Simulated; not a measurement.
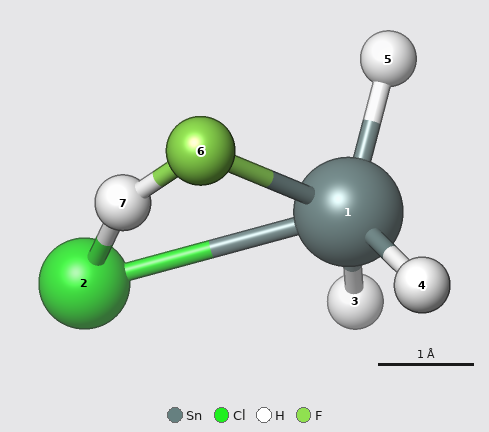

The starting structure (ball-and-stick view, seen at a tilt; atoms are numbered from 1 in the order of the input). Sticks mark near contacts.

**SnH$_{4}$ClF: molecular dynamics (part 1 of 5)**

System: SnH$_{4}$ClF.
Method: RKS BHLYP/def2-SVP.

It belongs to a series of runs on one base structure; here: dynamics from the highest image of the converged band. Figures and captions count atoms from 1; the log counts them from 0 in places.

Input:
```yaml
crystal:
  periodic: [false, false, false]
  atoms:
    - { symbol: Sn, position_ang: [-0.22649, 0.0, -0.227727] }
    - { symbol: Cl, position_ang: [-0.026698, 1.0e-06, 2.687976] }
    - { symbol: H, position_ang: [1.441766, 0.0, 0.073246] }
    - { symbol: H, position_ang: [-0.721923, 1.448099, -0.958326] }
    - { symbol: H, position_ang: [-0.721924, -1.448099, -0.958326] }
    - { symbol: F, position_ang: [-1.971339, -1.0e-06, 0.985145] }
    - { symbol: H, position_ang: [-1.346393, 0.0, 1.971611] }
basis:
  gaussian: { orbitals: def2-SVP }
hamiltonian:
  xc: { name: BHLYP }
md:
  timestep: 0.5
  n_steps: 200
  ensemble: nve
  temperature: 300.0
  initial_velocities: maxwell_boltzmann
  seed: 10095
```

Hardware: 1 thread of Arm Neoverse V2, 24 GiB of memory available, shared host.

Command:
```bash
dft run input.yaml --threads 1 --pin off --max-ram 2048MiB --backend cpu --events-out ev --progress --plain --runs-dir out
```

Log:
```
Engine: dft, aarch64-unknown-linux-gnu
Functional definition: BHLYP
  parameter a = 0.5
  exchange = (1 - a)*b88_x + a*exact_x
  correlation = lyp_c
901 factors; integrals over basis functions are off by at most 3.8e-4 eV
mean field evaluation 1: about -21125.0627 eV, gradient 2.8e1 eV
mean field evaluation 2: about -21124.9597 eV, gradient 3.2e1 eV
mean field evaluation 4: about -21126.4433 eV, gradient 6.5e-1 eV
mean field evaluation 8: about -21126.4954 eV, gradient 2.4e-2 eV
mean field evaluation 16: about -21126.4954 eV, gradient 5.7e-5 eV
mean field -21126.49543924 eV, -776.3843873392 hartree, gradient 5.7e-5 eV, S^2 0.000000; 0 other end points of the search recorded, 0 dependent functions left out
the calculation of the forces begins
reference -21126.49560373 eV, -776.3843933839 hartree; 26, 26 occupied and 52, 52 virtual orbitals, 901 factors
md step     0: t =     0.00 fs  T =   300.0 K  F+E_penalty+E_count = -21126.49543924 eV  E_kin = 0.193890 eV  conserved = -21126.30154924 eV  (27 SCF iters)
these checks for a lower state are left out or cut short: starts, cluster_reference, orbital_swaps, neighbouring_geometries, increment
901 factors; integrals over basis functions are off by at most 3.8e-4 eV
mean field -21126.49433869 eV, -776.3843468948 hartree, gradient 1.1e-5 eV, S^2 0.000000; 0 other end points of the search recorded, 0 dependent functions left out
the calculation of the forces begins
reference -21126.49450333 eV, -776.3843529452 hartree; 26, 26 occupied and 52, 52 virtual orbitals, 901 factors
md step     1: t =     0.50 fs  T =   298.3 K  F+E_penalty+E_count = -21126.49433869 eV  E_kin = 0.192795 eV  conserved = -21126.30154331 eV  (31 SCF iters)
[... from here on the SCF iterations and repeated set-up lines of each step are left out, up to the last step ...]
md step     2: t =     1.00 fs  T =   293.5 K  F+E_penalty+E_count = -21126.49121040 eV  E_kin = 0.189679 eV  conserved = -21126.30153168 eV  (31 SCF iters)
md step     3: t =     1.50 fs  T =   285.8 K  F+E_penalty+E_count = -21126.48623584 eV  E_kin = 0.184720 eV  conserved = -21126.30151613 eV  (31 SCF iters)
md step     4: t =     2.00 fs  T =   275.7 K  F+E_penalty+E_count = -21126.47966509 eV  E_kin = 0.178167 eV  conserved = -21126.30149852 eV  (31 SCF iters)
md step     5: t =     2.50 fs  T =   263.5 K  F+E_penalty+E_count = -21126.47178722 eV  E_kin = 0.170307 eV  conserved = -21126.30148062 eV  (31 SCF iters)
md step     6: t =     3.00 fs  T =   249.8 K  F+E_penalty+E_count = -21126.46290228 eV  E_kin = 0.161438 eV  conserved = -21126.30146401 eV  (31 SCF iters)
md step     7: t =     3.50 fs  T =   235.0 K  F+E_penalty+E_count = -21126.45329788 eV  E_kin = 0.151849 eV  conserved = -21126.30144898 eV  (31 SCF iters)
md step     8: t =     4.00 fs  T =   219.4 K  F+E_penalty+E_count = -21126.44323692 eV  E_kin = 0.141801 eV  conserved = -21126.30143593 eV  (31 SCF iters)
md step     9: t =     4.50 fs  T =   203.5 K  F+E_penalty+E_count = -21126.43295230 eV  E_kin = 0.131528 eV  conserved = -21126.30142454 eV  (26 SCF iters)
md step    10: t =     5.00 fs  T =   187.6 K  F+E_penalty+E_count = -21126.42264988 eV  E_kin = 0.121236 eV  conserved = -21126.30141428 eV  (25 SCF iters)
md step    11: t =     5.50 fs  T =   171.9 K  F+E_penalty+E_count = -21126.41251506 eV  E_kin = 0.111110 eV  conserved = -21126.30140468 eV  (25 SCF iters)
md step    12: t =     6.00 fs  T =   156.8 K  F+E_penalty+E_count = -21126.40271831 eV  E_kin = 0.101323 eV  conserved = -21126.30139556 eV  (24 SCF iters)
md step    13: t =     6.50 fs  T =   142.4 K  F+E_penalty+E_count = -21126.39341661 eV  E_kin = 0.092029 eV  conserved = -21126.30138739 eV  (24 SCF iters)
md step    14: t =     7.00 fs  T =   129.0 K  F+E_penalty+E_count = -21126.38474814 eV  E_kin = 0.083367 eV  conserved = -21126.30138078 eV  (24 SCF iters)
md step    15: t =     7.50 fs  T =   116.7 K  F+E_penalty+E_count = -21126.37682333 eV  E_kin = 0.075447 eV  conserved = -21126.30137643 eV  (24 SCF iters)
md step    16: t =     8.00 fs  T =   105.7 K  F+E_penalty+E_count = -21126.36971525 eV  E_kin = 0.068341 eV  conserved = -21126.30137474 eV  (24 SCF iters)
md step    17: t =     8.50 fs  T =    96.1 K  F+E_penalty+E_count = -21126.36345524 eV  E_kin = 0.062080 eV  conserved = -21126.30137540 eV  (24 SCF iters)
md step    18: t =     9.00 fs  T =    87.7 K  F+E_penalty+E_count = -21126.35803800 eV  E_kin = 0.056661 eV  conserved = -21126.30137750 eV  (24 SCF iters)
md step    19: t =     9.50 fs  T =    80.5 K  F+E_penalty+E_count = -21126.35343662 eV  E_kin = 0.052057 eV  conserved = -21126.30137956 eV  (26 SCF iters)
md step    20: t =    10.00 fs  T =    74.6 K  F+E_penalty+E_count = -21126.34962467 eV  E_kin = 0.048245 eV  conserved = -21126.30138008 eV  (24 SCF iters)
md step    21: t =    10.50 fs  T =    70.0 K  F+E_penalty+E_count = -21126.34659867 eV  E_kin = 0.045221 eV  conserved = -21126.30137807 eV  (24 SCF iters)
md step    22: t =    11.00 fs  T =    66.6 K  F+E_penalty+E_count = -21126.34439343 eV  E_kin = 0.043020 eV  conserved = -21126.30137331 eV  (23 SCF iters)
md step    23: t =    11.50 fs  T =    64.6 K  F+E_penalty+E_count = -21126.34308524 eV  E_kin = 0.041719 eV  conserved = -21126.30136656 eV  (24 SCF iters)
md step    24: t =    12.00 fs  T =    64.1 K  F+E_penalty+E_count = -21126.34278077 eV  E_kin = 0.041422 eV  conserved = -21126.30135909 eV  (24 SCF iters)
md step    25: t =    12.50 fs  T =    65.4 K  F+E_penalty+E_count = -21126.34359576 eV  E_kin = 0.042243 eV  conserved = -21126.30135273 eV  (24 SCF iters)
md step    26: t =    13.00 fs  T =    68.5 K  F+E_penalty+E_count = -21126.34562806 eV  E_kin = 0.044279 eV  conserved = -21126.30134908 eV  (24 SCF iters)
md step    27: t =    13.50 fs  T =    73.6 K  F+E_penalty+E_count = -21126.34893359 eV  E_kin = 0.047584 eV  conserved = -21126.30134915 eV  (24 SCF iters)
md step    28: t =    14.00 fs  T =    80.7 K  F+E_penalty+E_count = -21126.35351097 eV  E_kin = 0.052158 eV  conserved = -21126.30135317 eV  (24 SCF iters)
md step    29: t =    14.50 fs  T =    89.6 K  F+E_penalty+E_count = -21126.35929813 eV  E_kin = 0.057938 eV  conserved = -21126.30136061 eV  (24 SCF iters)
md step    30: t =    15.00 fs  T =   100.3 K  F+E_penalty+E_count = -21126.36618082 eV  E_kin = 0.064811 eV  conserved = -21126.30137026 eV  (24 SCF iters)
md step    31: t =    15.50 fs  T =   112.4 K  F+E_penalty+E_count = -21126.37401001 eV  E_kin = 0.072629 eV  conserved = -21126.30138080 eV  (24 SCF iters)
md step    32: t =    16.00 fs  T =   125.7 K  F+E_penalty+E_count = -21126.38262247 eV  E_kin = 0.081231 eV  conserved = -21126.30139102 eV  (24 SCF iters)
md step    33: t =    16.50 fs  T =   140.0 K  F+E_penalty+E_count = -21126.39185949 eV  E_kin = 0.090459 eV  conserved = -21126.30140011 eV  (24 SCF iters)
md step    34: t =    17.00 fs  T =   155.0 K  F+E_penalty+E_count = -21126.40157948 eV  E_kin = 0.100172 eV  conserved = -21126.30140789 eV  (24 SCF iters)
md step    35: t =    17.50 fs  T =   170.6 K  F+E_penalty+E_count = -21126.41166147 eV  E_kin = 0.110247 eV  conserved = -21126.30141450 eV  (24 SCF iters)
md step    36: t =    18.00 fs  T =   186.6 K  F+E_penalty+E_count = -21126.42200129 eV  E_kin = 0.120581 eV  conserved = -21126.30142071 eV  (24 SCF iters)
md step    37: t =    18.50 fs  T =   202.8 K  F+E_penalty+E_count = -21126.43250095 eV  E_kin = 0.131074 eV  conserved = -21126.30142729 eV  (24 SCF iters)
md step    38: t =    19.00 fs  T =   219.1 K  F+E_penalty+E_count = -21126.44305674 eV  E_kin = 0.141622 eV  conserved = -21126.30143487 eV  (24 SCF iters)
md step    39: t =    19.50 fs  T =   235.3 K  F+E_penalty+E_count = -21126.45354995 eV  E_kin = 0.152106 eV  conserved = -21126.30144359 eV  (24 SCF iters)
md step    40: t =    20.00 fs  T =   251.3 K  F+E_penalty+E_count = -21126.46384451 eV  E_kin = 0.162391 eV  conserved = -21126.30145310 eV  (24 SCF iters)
md step    41: t =    20.50 fs  T =   266.6 K  F+E_penalty+E_count = -21126.47379318 eV  E_kin = 0.172331 eV  conserved = -21126.30146240 eV  (25 SCF iters)
md step    42: t =    21.00 fs  T =   281.3 K  F+E_penalty+E_count = -21126.48325232 eV  E_kin = 0.181782 eV  conserved = -21126.30147015 eV  (24 SCF iters)
md step    43: t =    21.50 fs  T =   295.0 K  F+E_penalty+E_count = -21126.49210164 eV  E_kin = 0.190627 eV  conserved = -21126.30147514 eV  (24 SCF iters)
md step    44: t =    22.00 fs  T =   307.6 K  F+E_penalty+E_count = -21126.50026280 eV  E_kin = 0.198786 eV  conserved = -21126.30147667 eV  (24 SCF iters)
md step    45: t =    22.50 fs  T =   319.1 K  F+E_penalty+E_count = -21126.50771007 eV  E_kin = 0.206235 eV  conserved = -21126.30147478 eV  (24 SCF iters)
md step    46: t =    23.00 fs  T =   329.6 K  F+E_penalty+E_count = -21126.51446848 eV  E_kin = 0.212998 eV  conserved = -21126.30147065 eV  (25 SCF iters)
md step    47: t =    23.50 fs  T =   339.1 K  F+E_penalty+E_count = -21126.52059650 eV  E_kin = 0.219130 eV  conserved = -21126.30146628 eV  (24 SCF iters)
md step    48: t =    24.00 fs  T =   347.7 K  F+E_penalty+E_count = -21126.52615768 eV  E_kin = 0.224694 eV  conserved = -21126.30146337 eV  (24 SCF iters)
md step    49: t =    24.50 fs  T =   355.5 K  F+E_penalty+E_count = -21126.53119172 eV  E_kin = 0.229728 eV  conserved = -21126.30146366 eV  (24 SCF iters)
md step    50: t =    25.00 fs  T =   362.4 K  F+E_penalty+E_count = -21126.53569257 eV  E_kin = 0.234226 eV  conserved = -21126.30146695 eV  (24 SCF iters)
md step    51: t =    25.50 fs  T =   368.5 K  F+E_penalty+E_count = -21126.53960766 eV  E_kin = 0.238135 eV  conserved = -21126.30147228 eV  (24 SCF iters)
md step    52: t =    26.00 fs  T =   373.5 K  F+E_penalty+E_count = -21126.54285593 eV  E_kin = 0.241379 eV  conserved = -21126.30147725 eV  (24 SCF iters)
md step    53: t =    26.50 fs  T =   377.4 K  F+E_penalty+E_count = -21126.54536356 eV  E_kin = 0.243884 eV  conserved = -21126.30147922 eV  (24 SCF iters)
md step    54: t =    27.00 fs  T =   380.1 K  F+E_penalty+E_count = -21126.54710353 eV  E_kin = 0.245628 eV  conserved = -21126.30147602 eV  (24 SCF iters)
md step    55: t =    27.50 fs  T =   381.6 K  F+E_penalty+E_count = -21126.54812725 eV  E_kin = 0.246660 eV  conserved = -21126.30146725 eV  (24 SCF iters)
md step    56: t =    28.00 fs  T =   382.4 K  F+E_penalty+E_count = -21126.54857515 eV  E_kin = 0.247122 eV  conserved = -21126.30145330 eV  (24 SCF iters)
md step    57: t =    28.50 fs  T =   382.5 K  F+E_penalty+E_count = -21126.54866712 eV  E_kin = 0.247231 eV  conserved = -21126.30143645 eV  (24 SCF iters)
md step    58: t =    29.00 fs  T =   382.6 K  F+E_penalty+E_count = -21126.54867124 eV  E_kin = 0.247252 eV  conserved = -21126.30141898 eV  (24 SCF iters)
md step    59: t =    29.50 fs  T =   382.9 K  F+E_penalty+E_count = -21126.54886477 eV  E_kin = 0.247461 eV  conserved = -21126.30140377 eV  (24 SCF iters)
md step    60: t =    30.00 fs  T =   383.9 K  F+E_penalty+E_count = -21126.54949326 eV  E_kin = 0.248101 eV  conserved = -21126.30139242 eV  (23 SCF iters)
md step    61: t =    30.50 fs  T =   385.8 K  F+E_penalty+E_count = -21126.55074158 eV  E_kin = 0.249356 eV  conserved = -21126.30138607 eV  (23 SCF iters)
md step    62: t =    31.00 fs  T =   388.9 K  F+E_penalty+E_count = -21126.55271746 eV  E_kin = 0.251333 eV  conserved = -21126.30138476 eV  (25 SCF iters)
md step    63: t =    31.50 fs  T =   393.1 K  F+E_penalty+E_count = -21126.55545003 eV  E_kin = 0.254062 eV  conserved = -21126.30138795 eV  (24 SCF iters)
md step    64: t =    32.00 fs  T =   398.4 K  F+E_penalty+E_count = -21126.55889802 eV  E_kin = 0.257503 eV  conserved = -21126.30139492 eV  (24 SCF iters)
md step    65: t =    32.50 fs  T =   404.7 K  F+E_penalty+E_count = -21126.56296195 eV  E_kin = 0.261557 eV  conserved = -21126.30140494 eV  (24 SCF iters)
md step    66: t =    33.00 fs  T =   411.7 K  F+E_penalty+E_count = -21126.56749591 eV  E_kin = 0.266079 eV  conserved = -21126.30141735 eV  (31 SCF iters)
md step    67: t =    33.50 fs  T =   419.1 K  F+E_penalty+E_count = -21126.57231820 eV  E_kin = 0.270886 eV  conserved = -21126.30143177 eV  (31 SCF iters)
md step    68: t =    34.00 fs  T =   426.7 K  F+E_penalty+E_count = -21126.57722252 eV  E_kin = 0.275776 eV  conserved = -21126.30144702 eV  (31 SCF iters)
md step    69: t =    34.50 fs  T =   434.1 K  F+E_penalty+E_count = -21126.58199893 eV  E_kin = 0.280538 eV  conserved = -21126.30146105 eV  (31 SCF iters)
md step    70: t =    35.00 fs  T =   441.0 K  F+E_penalty+E_count = -21126.58646946 eV  E_kin = 0.284999 eV  conserved = -21126.30147004 eV  (31 SCF iters)
md step    71: t =    35.50 fs  T =   447.3 K  F+E_penalty+E_count = -21126.59054320 eV  E_kin = 0.289073 eV  conserved = -21126.30146974 eV  (31 SCF iters)
md step    72: t =    36.00 fs  T =   453.1 K  F+E_penalty+E_count = -21126.59427956 eV  E_kin = 0.292823 eV  conserved = -21126.30145666 eV  (31 SCF iters)
md step    73: t =    36.50 fs  T =   458.8 K  F+E_penalty+E_count = -21126.59793788 eV  E_kin = 0.296508 eV  conserved = -21126.30143006 eV  (31 SCF iters)
md step    74: t =    37.00 fs  T =   465.1 K  F+E_penalty+E_count = -21126.60198088 eV  E_kin = 0.300587 eV  conserved = -21126.30139407 eV  (24 SCF iters)
md step    75: t =    37.50 fs  T =   472.9 K  F+E_penalty+E_count = -21126.60700270 eV  E_kin = 0.305644 eV  conserved = -21126.30135842 eV  (24 SCF iters)
md step    76: t =    38.00 fs  T =   483.1 K  F+E_penalty+E_count = -21126.61357567 eV  E_kin = 0.312240 eV  conserved = -21126.30133587 eV  (24 SCF iters)
md step    77: t =    38.50 fs  T =   496.2 K  F+E_penalty+E_count = -21126.62205231 eV  E_kin = 0.320714 eV  conserved = -21126.30133800 eV  (24 SCF iters)
md step    78: t =    39.00 fs  T =   512.2 K  F+E_penalty+E_count = -21126.63239222 eV  E_kin = 0.331023 eV  conserved = -21126.30136971 eV  (24 SCF iters)
md step    79: t =    39.50 fs  T =   530.2 K  F+E_penalty+E_count = -21126.64409251 eV  E_kin = 0.342666 eV  conserved = -21126.30142604 eV  (31 SCF iters)
md step    80: t =    40.00 fs  T =   548.9 K  F+E_penalty+E_count = -21126.65626649 eV  E_kin = 0.354773 eV  conserved = -21126.30149392 eV  (25 SCF iters)
md step    81: t =    40.50 fs  T =   566.8 K  F+E_penalty+E_count = -21126.66785014 eV  E_kin = 0.366294 eV  conserved = -21126.30155581 eV  (31 SCF iters)
md step    82: t =    41.00 fs  T =   582.2 K  F+E_penalty+E_count = -21126.67786928 eV  E_kin = 0.376272 eV  conserved = -21126.30159695 eV  (31 SCF iters)
md step    83: t =    41.50 fs  T =   594.3 K  F+E_penalty+E_count = -21126.68567344 eV  E_kin = 0.384065 eV  conserved = -21126.30160884 eV  (31 SCF iters)
md step    84: t =    42.00 fs  T =   602.6 K  F+E_penalty+E_count = -21126.69107223 eV  E_kin = 0.389482 eV  conserved = -21126.30159052 eV  (31 SCF iters)
md step    85: t =    42.50 fs  T =   607.8 K  F+E_penalty+E_count = -21126.69435102 eV  E_kin = 0.392803 eV  conserved = -21126.30154808 eV  (31 SCF iters)
md step    86: t =    43.00 fs  T =   610.7 K  F+E_penalty+E_count = -21126.69617925 eV  E_kin = 0.394688 eV  conserved = -21126.30149165 eV  (31 SCF iters)
md step    87: t =    43.50 fs  T =   612.7 K  F+E_penalty+E_count = -21126.69745079 eV  E_kin = 0.396018 eV  conserved = -21126.30143303 eV  (24 SCF iters)
md step    88: t =    44.00 fs  T =   615.4 K  F+E_penalty+E_count = -21126.69909591 eV  E_kin = 0.397713 eV  conserved = -21126.30138337 eV  (24 SCF iters)
md step    89: t =    44.50 fs  T =   619.8 K  F+E_penalty+E_count = -21126.70190045 eV  E_kin = 0.400548 eV  conserved = -21126.30135218 eV  (24 SCF iters)
md step    90: t =    45.00 fs  T =   626.7 K  F+E_penalty+E_count = -21126.70635594 eV  E_kin = 0.405010 eV  conserved = -21126.30134548 eV  (23 SCF iters)
md step    91: t =    45.50 fs  T =   636.2 K  F+E_penalty+E_count = -21126.71256287 eV  E_kin = 0.411198 eV  conserved = -21126.30136525 eV  (24 SCF iters)
md step    92: t =    46.00 fs  T =   648.0 K  F+E_penalty+E_count = -21126.72020147 eV  E_kin = 0.418793 eV  conserved = -21126.30140842 eV  (24 SCF iters)
md step    93: t =    46.50 fs  T =   660.9 K  F+E_penalty+E_count = -21126.72858378 eV  E_kin = 0.427117 eV  conserved = -21126.30146666 eV  (24 SCF iters)
md step    94: t =    47.00 fs  T =   673.5 K  F+E_penalty+E_count = -21126.73679064 eV  E_kin = 0.435264 eV  conserved = -21126.30152665 eV  (24 SCF iters)
md step    95: t =    47.50 fs  T =   684.4 K  F+E_penalty+E_count = -21126.74388372 eV  E_kin = 0.442311 eV  conserved = -21126.30157223 eV  (31 SCF iters)
md step    96: t =    48.00 fs  T =   692.5 K  F+E_penalty+E_count = -21126.74915620 eV  E_kin = 0.447567 eV  conserved = -21126.30158890 eV  (31 SCF iters)
md step    97: t =    48.50 fs  T =   697.5 K  F+E_penalty+E_count = -21126.75235635 eV  E_kin = 0.450788 eV  conserved = -21126.30156878 eV  (31 SCF iters)
md step    98: t =    49.00 fs  T =   699.8 K  F+E_penalty+E_count = -21126.75380270 eV  E_kin = 0.452287 eV  conserved = -21126.30151557 eV  (25 SCF iters)
md step    99: t =    49.50 fs  T =   700.7 K  F+E_penalty+E_count = -21126.75431958 eV  E_kin = 0.452874 eV  conserved = -21126.30144571 eV  (31 SCF iters)
md step   100: t =    50.00 fs  T =   701.8 K  F+E_penalty+E_count = -21126.75498000 eV  E_kin = 0.453596 eV  conserved = -21126.30138359 eV  (24 SCF iters)
md step   101: t =    50.50 fs  T =   704.6 K  F+E_penalty+E_count = -21126.75673178 eV  E_kin = 0.455380 eV  conserved = -21126.30135170 eV  (24 SCF iters)
md step   102: t =    51.00 fs  T =   709.7 K  F+E_penalty+E_count = -21126.76005715 eV  E_kin = 0.458697 eV  conserved = -21126.30136002 eV  (23 SCF iters)
md step   103: t =    51.50 fs  T =   717.0 K  F+E_penalty+E_count = -21126.76482157 eV  E_kin = 0.463420 eV  conserved = -21126.30140162 eV  (24 SCF iters)
md step   104: t =    52.00 fs  T =   725.6 K  F+E_penalty+E_count = -21126.77037986 eV  E_kin = 0.468924 eV  conserved = -21126.30145631 eV  (24 SCF iters)
md step   105: t =    52.50 fs  T =   734.0 K  F+E_penalty+E_count = -21126.77588328 eV  E_kin = 0.474383 eV  conserved = -21126.30150070 eV  (24 SCF iters)
md step   106: t =    53.00 fs  T =   741.3 K  F+E_penalty+E_count = -21126.78063862 eV  E_kin = 0.479121 eV  conserved = -21126.30151806 eV  (24 SCF iters)
md step   107: t =    53.50 fs  T =   747.1 K  F+E_penalty+E_count = -21126.78436890 eV  E_kin = 0.482865 eV  conserved = -21126.30150362 eV  (24 SCF iters)
md step   108: t =    54.00 fs  T =   751.7 K  F+E_penalty+E_count = -21126.78729343 eV  E_kin = 0.485830 eV  conserved = -21126.30146384 eV  (24 SCF iters)
md step   109: t =    54.50 fs  T =   756.0 K  F+E_penalty+E_count = -21126.79003274 eV  E_kin = 0.488621 eV  conserved = -21126.30141216 eV  (24 SCF iters)
md step   110: t =    55.00 fs  T =   761.3 K  F+E_penalty+E_count = -21126.79340114 eV  E_kin = 0.492037 eV  conserved = -21126.30136384 eV  (24 SCF iters)
md step   111: t =    55.50 fs  T =   768.7 K  F+E_penalty+E_count = -21126.79816558 eV  E_kin = 0.496834 eV  conserved = -21126.30133204 eV  (24 SCF iters)
md step   112: t =    56.00 fs  T =   779.1 K  F+E_penalty+E_count = -21126.80483472 eV  E_kin = 0.503509 eV  conserved = -21126.30132545 eV  (24 SCF iters)
md step   113: t =    56.50 fs  T =   792.5 K  F+E_penalty+E_count = -21126.81351818 eV  E_kin = 0.512171 eV  conserved = -21126.30134718 eV  (24 SCF iters)
```

The BHLYP/def2-SVP dynamics run behind this (7 atoms in its input) took 9.6 min of wall time on one thread of Arm Neoverse V2. The machine was shared, and the program was a development build.
